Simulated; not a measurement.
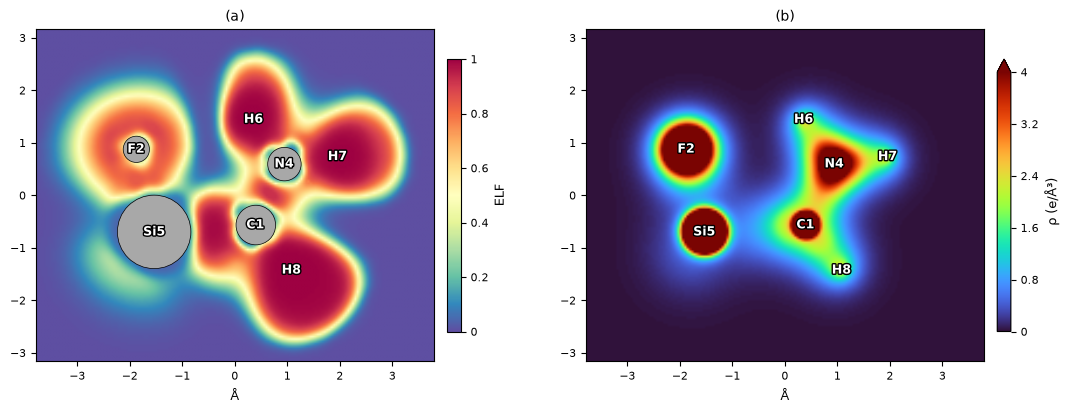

The picture shows: CH4F2NSi (SMILES [NH2+]=C[SiH](F)F) (charge +1). (a) ELF; (b) total electron density on the plane of atoms C1, Si5 and F2. Grey discs cover the atomic cores in the ELF map.

Geometry: B3LYP-D3(BJ)/def2-SVP.

Level of theory: isolated molecule in a Gaussian basis; Kohn-Sham density functional theory, functional PBE0.

The calculation's input:

```
crystal:
  periodic: [false, false, false]
  atoms:
    - {symbol: C, position_ang: [-0.202615, 2.048219, -1.143330]}
    - {symbol: F, position_ang: [-0.038097, 1.353680, 1.454026]}
    - {symbol: F, position_ang: [2.047135, 2.598080, 0.402772]}
    - {symbol: "N", position_ang: [-1.415096, 2.323288, -0.826101]}
    - {symbol: Si, position_ang: [1.005894, 1.403879, 0.231539]}
    - {symbol: H, position_ang: [-1.746033, 2.183803, 0.138619]}
    - {symbol: H, position_ang: [-2.098846, 2.694320, -1.496319]}
    - {symbol: H, position_ang: [0.082256, 2.226898, -2.190737]}
    - {symbol: H, position_ang: [1.611584, 0.111611, -0.089097]}
basis:
  gaussian: {orbitals: def2-TZVPD}
total_charge: 1
output: {forces: true, orbitals: {seedname: orbitals}}
hamiltonian: {xc: {name: PBE0}}
```

Command:

```sh
dft run input.yaml --threads 1 --pin off --max-ram 2610MiB --events-out events.jsonl --progress --plain --runs-dir runs
```

Question: What does the map show?

Answer: Atoms in the plane: C, F, N, Si and H. C–N (1.28 Å): ρ is about 2.8 e/Å³ halfway; the ELF peaks at about 0.90 between the atoms (a covalent bond). Si–F (1.61 Å): ρ at the midpoint is about 1.2 e/Å³; the ELF peaks at about 0.85 in the valence shell of F, 0.6 Å from its nucleus, and is about 0.50 at the midpoint. C–Si (1.94 Å): the density is about 0.9 e/Å³ at the midpoint; the ELF peaks at about 1 between the atoms (a shared electron pair). N–H (1.03 Å): ρ at the midpoint is about 3 e/Å³; the ELF climbs to about 1 towards the hydrogen, as it does in any bond to H (an ordinary covalent bond to hydrogen). C–H (1.10 Å): ρ is about 2.1 e/Å³ halfway; the ELF climbs to about 1 towards the hydrogen: a covalent bond by its length. The ELF also peaks beside F2, away from the bonds: lone-pair regions.

Cost: the run behind this (9 atoms in its input) needed 9.9 s of wall time on one thread of Intel Xeon Platinum 8488C (Sapphire Rapids). The host was shared with other jobs. The program was a development build.
